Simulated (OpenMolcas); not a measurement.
# SiH$_{2}$OF: excited-state calculation (part 1 of 3)

- system: SiH$_{2}$OF, multiplicity 2
- method: CASSCF/ANO-RCC-VTZP, DKH2 (OpenMolcas 26.06)

The geometry comes from this level: PBE0-D4/def2-TZVP.

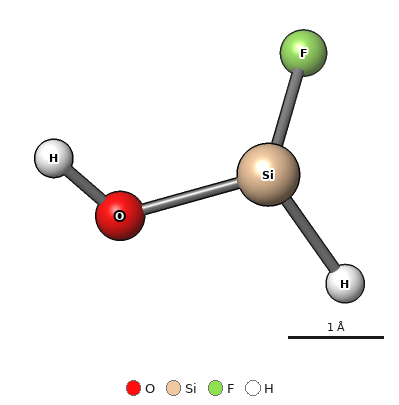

Figure 1. The structure (ball-and-stick view, seen at a tilt). Bond lengths as drawn: F–Si 1.60 Å, H–O 0.96 Å, H–Si 1.49 Å and O–Si 1.64 Å.

### Input file
```
>>> EXPORT MOLCAS_PRINT=2

&GATEWAY
  Coord
  5
  angstrom
  O       -0.615200      -0.884600      -0.276300
  Si       0.283900       0.245700       0.493100
  F        0.207000       1.646500      -0.283100
  H       -1.564500      -0.765100      -0.338000
  H        1.688800      -0.242600       0.404400
  Basis=ANO-RCC-MB
  Group=NoSym

&SEWARD

&RASSCF
  FileOrb=$CurrDir/step1.RasOrb
  Alter=2
  1 10 16
  1 18 19
  Spin=2
  Nactel=3 0 0
  Inactive=15
  Ras2=3
  CIRoot=2 2 1
  OrbListing=Nothing
>>> COPY $Project.RunFile RUNFIL1
>>> COPY $Project.RasOrb INPORB

&GATEWAY
  Coord
  5
  angstrom
  O       -0.615200      -0.884600      -0.276300
  Si       0.283900       0.245700       0.493100
  F        0.207000       1.646500      -0.283100
  H       -1.564500      -0.765100      -0.338000
  H        1.688800      -0.242600       0.404400
  Basis=ANO-RCC-VTZP
  Group=NoSym
  RICD

&SEWARD
>>> COPY $Project.RunFile RUNFIL2

&EXPBAS

&RASSCF
  FileOrb=$Project.ExpOrb
  Spin=2
  Nactel=3 0 0
  Inactive=15
  Ras2=3
  CIRoot=2 2 1
  OrbListing=Nothing
```

Run on 1 thread of Intel Xeon @ 2.50GHz (Skylake/Cascade Lake), 96 GiB of memory available, shared host.

Launched with:
```bash
export MOLCAS_MEM=1860
pymolcas step2.input > step2.log
```

### What the program printed
```
--- Start Module: gateway ---

                                              &GATEWAY

                       available to each process: 1.9 GB of memory, 1 thread

++    Symmetry information:
      ---------------------

                    Character Table for C1

                             E
                    a        1  x, y, xy, Rz, z, xz, Ry, yz, Rx, I
--

++    Basis set information:
      ----------------------

      Basis set label: O.ANO-RCC...2S1P.

      Electronic valence basis set:
      ------------------
      Associated Effective Charge   8.000000 au
      Associated Actual Charge      8.000000 au
      Nuclear Model: Point charge

      Shell  nPrim  nBasis  Cartesian Spherical Contaminant
         s      14       2        X
         p       9       1        X

      Basis set label: SI.ANO-RCC...3S2P.

      Electronic valence basis set:
      ------------------
      Associated Effective Charge  14.000000 au
      Associated Actual Charge     14.000000 au
      Nuclear Model: Point charge

      Shell  nPrim  nBasis  Cartesian Spherical Contaminant
         s      17       3        X
         p      12       2        X

      Basis set label: F.ANO-RCC...2S1P.

      Electronic valence basis set:
      ------------------
      Associated Effective Charge   9.000000 au
      Associated Actual Charge      9.000000 au
      Nuclear Model: Point charge

      Shell  nPrim  nBasis  Cartesian Spherical Contaminant
         s      14       2        X
         p       9       1        X

      Basis set label: H.ANO-RCC...1S.

      Electronic valence basis set:
      ------------------
      Associated Effective Charge   1.000000 au
      Associated Actual Charge      1.000000 au
      Nuclear Model: Point charge

      Shell  nPrim  nBasis  Cartesian Spherical Contaminant
         s       8       1        X
--

++    Molecular structure info:
      -------------------------

                    ************************************************
                    **** Cartesian Coordinates / bohr, angstrom ****
                    ************************************************

     Center  Label                x              y              z                     x              y              z
        1      O1              -1.162560      -1.671652      -0.522131             -0.615200      -0.884600      -0.276300
        2      SI2              0.536493       0.464306       0.931824              0.283900       0.245700       0.493100
        3      F3               0.391173       3.111434      -0.534981              0.207000       1.646500      -0.283100
        4      H4              -2.956477      -1.445829      -0.638727             -1.564500      -0.765100      -0.338000
        5      H5               3.191369      -0.458448       0.764205              1.688800      -0.242600       0.404400

                    ***************************************
                    *    InterNuclear Distances / bohr    *
                    ***************************************

               1 O1            2 SI2           3 F3            4 H4            5 H5
    1 O1       0.000000
    2 SI2      3.092423        0.000000
    3 F3       5.029131        3.029839        0.000000
    4 H4       1.811830        4.279730        5.655632        0.000000
    5 H5       4.699279        2.815659        4.719432        6.382723        0.000000

                    *******************************************
                    *    InterNuclear Distances / angstrom    *
                    *******************************************

               1 O1            2 SI2           3 F3            4 H4            5 H5
    1 O1       0.000000
    2 SI2      1.636440        0.000000
    3 F3       2.661302        1.603322        0.000000
    4 H4       0.958779        2.264735        2.992832        0.000000
    5 H5       2.486751        1.489983        2.497416        3.377592        0.000000
--

            Nuclear Potential Energy            110.13676688 au

--- Stop Module: gateway /rc=_RC_ALL_IS_WELL_ ---

--- Start Module: seward ---

                                              &SEWARD

                       available to each process: 1.9 GB of memory, 1 thread

               SEWARD will generate:
                  Multipole Moment integrals up to order  2
                  Kinetic Energy integrals
                  Nuclear Attraction integrals (point charge)
                  One-Electron Hamiltonian integrals
                  Velocity integrals
                  Relativistic Douglas-Kroll-Hess integrals:
                    - Parametrization         : EXP
                    - DKH order of Hamiltonian: 2
                    - DKH order of Properties : 0
                         - multipole moment operators
                         - electric potential operators
                         - contact operators
                  Orbital angular momentum around (  0.0628   0.6685   0.1182 )
                  Velocity quadrupole around (  0.0628   0.6685   0.1182 )
                  Atomic mean-field integrals
                  Two-Electron Repulsion integrals

                   Integrals are discarded if absolute value <: 1.00E-14
                   Integral cutoff threshold is set to       <: 1.00E-16

            Nuclear Potential Energy            110.13676688 au

      Basis set specifications :
      Symmetry species         a
      Basis functions           21

--- Stop Module: seward /rc=_RC_ALL_IS_WELL_ ---
--- Module seward spent 1 second ---

--- Start Module: rasscf ---

                                              &RASSCF

                       available to each process: 1.9 GB of memory, 1 thread

      Header of the ONEINT file:
      --------------------------

      OrdInt status: non-squared

      Cartesian coordinates in angstrom:
      -----------------------------------------------------
      No.  Label        X            Y            Z
      -----------------------------------------------------
       1   O1        -0.61520000  -0.88460000  -0.27630000
       2   SI2        0.28390000   0.24570000   0.49310000
       3   F3         0.20700000   1.64650000  -0.28310000
       4   H4        -1.56450000  -0.76510000  -0.33800000
       5   H5         1.68880000  -0.24260000   0.40440000
      -----------------------------------------------------
      Nuclear repulsion energy =  110.13676688

++    Wave function specifications:
      -----------------------------

      Number of closed shell electrons          30
      Number of electrons in active shells       3
      Max number of holes in RAS1 space          0
      Max nr of electrons in RAS3 space          0
      Number of inactive orbitals               15
      Number of active orbitals                  3
      Number of secondary orbitals               3
      Spin quantum number                      0.5
      State symmetry                             1
--

++    Orbital specifications:
      -----------------------

      Symmetry species                           1
                                                 a
      Frozen orbitals                            0
      Inactive orbitals                         15
      Active orbitals                            3
      RAS1 orbitals                              0
      RAS2 orbitals                              3
      RAS3 orbitals                              0
      Secondary orbitals                         3
      Deleted orbitals                           0
      Number of basis functions                 21
--

++    CI expansion specifications:
      ----------------------------

      Number of CSFs                             8
      Number of determinants                     9
      Number of root(s) required                 2
      Root chosen for geometry opt.              2
      CI roots used                              1     2
      weights                                0.500 0.500
      highest root included in the CI            2
      max. size of the explicit Hamiltonian      8
--

++    Optimization specifications:
      ----------------------------

      RASSCF algorithm: Conventional
      Maximum number of macro iterations       200
      Maximum number of SX iterations          100
      Threshold for RASSCF energy            1.000E-08
      Threshold for max MO rotation          1.000E-01
      Threshold for max BLB element          1.000E-04
      Level shift parameter                  5.000E-01
      Make Quasi-Newton update
--

      The MO-coefficients are taken from the file:
      step1.RasOrb
      Title: RASSCF canonical orbitals for CASPT2

      Total molecular charge    0.00

      Molecular orbitals exchanged:
        In symmetry  1 :  10  16
        In symmetry  1 :  18  19

      ************************************************************************************************************************
      *                                            Wave function control section                                             *
      ************************************************************************************************************************

                                         RASSCF iterations: Energy and convergence statistics
                                         ----------------------------------------------------

          iter iter root      energy       change     param      element    value   shift minimum  type update hh:mm:ss
 Nr of preliminary CI iterations:   1
        1   1   15    0  -464.83327307    0.00E+00   2.76E-01*  13  17 1 -3.70E-02*  0.28   0.00    SX    NO    0:00:00
        2   1   12    0  -464.84085745   -7.58E-03*  1.83E-01*  13  17 1 -1.51E-02*  0.28   0.00    SX    NO    0:00:00
        3   1   11    0  -464.84394649   -3.09E-03*  1.32E-01*  13  17 1 -9.37E-03*  0.28   0.00    SX    NO    0:00:00
        4   1   11    0  -464.84580623   -1.86E-03* -9.51E-02   13  17 1 -6.84E-03*  0.28   0.00    SX    NO    0:00:00
        5   1   10    0  -464.84690668   -1.10E-03* -2.07E-01*  13  17 1 -5.12E-03*  0.28   2.50    QN   YES    0:00:00
        6   1    9    0  -464.84830487   -1.40E-03*  5.70E-02   11  21 1  1.89E-03*  0.27   1.15    QN   YES    0:00:00
        7   1    9    0  -464.84840953   -1.05E-04* -4.64E-02   14  17 1  2.22E-03*  0.27   1.39    QN   YES    0:00:00
        8   1    9    0  -464.84851478   -1.05E-04* -8.87E-02   18  19 1  1.96E-03*  0.27   1.83    QN   YES    0:00:00
        9   1    9    0  -464.84879367   -2.79E-04* -2.44E-01*  18  19 1  2.95E-03*  0.27   2.35    QN   YES    0:00:00
       10   1   10    0  -464.84974770   -9.54E-04* -3.54E-01*  11  19 1 -9.36E-03*  0.26   1.58    QN   YES    0:00:00
       11   1   10    0  -464.84914634    6.01E-04* -1.40E-01*  11  19 1 -1.80E-02*  0.23   0.52    QN   YES    0:00:00
       12   1   15    0  -464.85041766   -1.27E-03* -5.32E-02   11  17 1 -1.11E-02*  0.24   1.49    QN   YES    0:00:00
       13   1   11    0  -464.85103023   -6.13E-04* -1.81E-02   11  17 1 -1.09E-02*  0.24   1.66    QN   YES    0:00:00
       14   1   11    0  -464.85153443   -5.04E-04* -8.71E-02   11  19 1 -1.27E-02*  0.23   1.97    QN   YES    0:00:00
       15   1   12    0  -464.85342767   -1.89E-03* -2.23E-01*  11  19 1 -1.98E-02*  0.30   1.49    QN   YES    0:00:00
       16   1   17    0  -464.85458853   -1.16E-03*  8.83E-02   11  19 1 -3.20E-02*  0.36   0.72    QN   YES    0:00:00
       17   1   28    0  -464.85506353   -4.75E-04*  7.57E-02   11  21 1  2.44E-02*  0.35   0.61    QN   YES    0:00:00
       18   1   19    0  -464.85507677   -1.32E-05* -6.31E-02   11  19 1 -2.77E-02*  0.36   0.57    SX   YES    0:00:00
       19   1    9    0  -464.86007213   -5.00E-03*  2.00E-01*  10  16 1  1.43E-02*  0.36   2.50    QN   YES    0:00:00
       20   1   12    0  -464.86518865   -5.12E-03*  8.33E-02   11  21 1 -1.67E-02*  0.35   1.21    QN   YES    0:00:00
       21   1   10    0  -464.86692092   -1.73E-03*  3.89E-02   11  21 1 -1.32E-02*  0.34   1.17    QN   YES    0:00:00
       22   1   10    0  -464.86749066   -5.70E-04* -5.15E-02   11  21 1 -9.74E-03*  0.33   2.12    QN   YES    0:00:00
       23   1   10    0  -464.86800557   -5.15E-04* -5.13E-02   11  18 1  3.55E-03*  0.32   1.65    QN   YES    0:00:00
       24   1   10    0  -464.86823846   -2.33E-04* -8.03E-02   10  20 1  3.07E-03*  0.31   1.76    QN   YES    0:00:00
       25   1    9    0  -464.86843763   -1.99E-04* -8.57E-02   12  19 1  4.32E-03*  0.31   1.80    QN   YES    0:00:00
       26   1    9    0  -464.86859284   -1.55E-04* -6.69E-02   11  19 1 -5.16E-03*  0.30   1.61    QN   YES    0:00:00
       27   1    8    0  -464.86869074   -9.79E-05* -2.75E-02   12  20 1  4.00E-03*  0.30   1.66    QN   YES    0:00:00
       28   1    8    0  -464.86874016   -4.94E-05* -1.88E-02   12  20 1  2.29E-03*  0.30   1.72    LS   YES    0:00:00
       29   1    9    0  -464.86874714   -6.98E-06*  1.00E-02   11  21 1 -1.76E-03*  0.30   0.82    QN   YES    0:00:00
       30   1    8    0  -464.86876325   -1.61E-05*  1.45E-02   11  21 1 -1.05E-03*  0.30   2.50    LS   YES    0:00:00
       31   1    8    0  -464.86877389   -1.06E-05*  1.44E-02   11  18 1  5.36E-04*  0.30   1.18    QN   YES    0:00:00
       32   1    8    0  -464.86878827   -1.44E-05*  4.87E-02   11  18 1  1.10E-03*  0.30   2.50    QN   YES    0:00:00
       33   1    9    0  -464.86883097   -4.27E-05* -5.95E-02   12  20 1 -1.78E-03*  0.30   2.50    QN   YES    0:00:00
       34   1    9    0  -464.86888217   -5.12E-05* -7.29E-02   12  20 1 -2.62E-03*  0.30   2.50    LS   YES    0:00:00
       35   1    9    0  -464.86891896   -3.68E-05* -9.69E-02   12  20 1 -3.50E-03*  0.29   2.50    QN   YES    0:00:00
       36   1    9    0  -464.86900889   -8.99E-05*  1.14E-01*  15  19 1 -4.54E-03*  0.29   1.78    QN   YES    0:00:00
       37   1    9    0  -464.86913596   -1.27E-04*  2.09E-02   15  19 1 -5.10E-03*  0.29   1.09    QN   YES    0:00:00
       38   1    9    0  -464.86926161   -1.26E-04*  2.52E-02   14  19 1 -3.61E-03*  0.29   1.20    QN   YES    0:00:00
       39   1    9    0  -464.86933269   -7.11E-05* -3.78E-02   11  18 1 -1.89E-03*  0.29   1.90    QN   YES    0:00:00
       40   1    8    0  -464.86942487   -9.22E-05* -9.55E-02   12  16 1  1.79E-03*  0.29   2.50    QN   YES    0:00:00
       41   1    9    0  -464.86962949   -2.05E-04* -3.62E-01*  14  19 1  4.43E-03*  0.29   2.50    QN   YES    0:00:00
       42   1   12    0  -464.86970897   -7.95E-05*  1.08E-01*  14  19 1  2.43E-02*  0.27   0.62    QN   YES    0:00:00
       43   1   17    0  -464.87058811   -8.79E-04* -9.31E-02   14  19 1  3.19E-02*  0.27   1.17    QN   YES    0:00:00
       44   1   12    0  -464.87178422   -1.20E-03* -2.83E-01*  14  19 1  3.79E-02*  0.28   2.50    QN   YES    0:00:00
       45   1   25    0  -464.87300872   -1.22E-03* -1.20E-01*  14  19 1  6.97E-02*  0.29   0.73    QN   YES    0:00:00
       46   1   14    0  -464.87495278   -1.94E-03* -8.13E-02   14  19 1  5.05E-02*  0.29   0.82    QN   YES    0:00:00
       47   1   15    0  -464.87775276   -2.80E-03* -1.93E-01*  11  18 1  4.40E-02*  0.29   1.37    QN   YES    0:00:00
       48   1   27    0  -464.88114780   -3.40E-03*  2.41E-01*  14  19 1  4.22E-02*  0.29   2.30    QN   YES    0:00:00
       49   1   15    0  -464.88484956   -3.70E-03* -7.37E-02   14  19 1  3.28E-02*  0.30   1.35    QN   YES    0:00:00
       50   1   22    0  -464.88636200   -1.51E-03*  1.12E-01*  11  18 1  1.78E-02*  0.30   0.88    QN   YES    0:00:00
       51   1   15    0  -464.88759308   -1.23E-03* -5.38E-02   16  19 1  1.16E-02*  0.30   0.94    QN   YES    0:00:00
       52   1   14    0  -464.88859910   -1.01E-03*  3.25E-02   15  19 1  1.17E-02*  0.30   1.60    QN   YES    0:00:00
       53   1   11    0  -464.88925203   -6.53E-04* -3.87E-02   15  19 1  1.01E-02*  0.30   1.59    QN   YES    0:00:00
       54   1   11    0  -464.88985934   -6.07E-04* -5.89E-02   15  19 1  7.42E-03*  0.29   1.71    QN   YES    0:00:00
       55   1   11    0  -464.89054651   -6.87E-04*  7.13E-02   11  18 1  5.60E-03*  0.29   1.66    QN   YES    0:00:00
       56   1   11    0  -464.89120883   -6.62E-04*  6.04E-02   11  18 1  4.48E-03*  0.29   1.66    QN   YES    0:00:00
       57   1   11    0  -464.89172452   -5.16E-04*  8.08E-02   13  19 1  3.22E-03*  0.29   1.77    QN   YES    0:00:00
       58   1   11    0  -464.89212546   -4.01E-04*  1.00E-01*  17  19 1  3.57E-03*  0.30   1.74    QN   YES    0:00:00
       59   1   11    0  -464.89238424   -2.59E-04*  9.21E-02   17  19 1  4.02E-03*  0.30   1.68    QN   YES    0:00:00
```

Time and hardware: the OpenMolcas run behind this (5 atoms in its input) took 36 s of wall time on one thread of Intel Xeon Platinum 8259CL (Skylake/Cascade Lake). The machine was shared, so the time is rough.
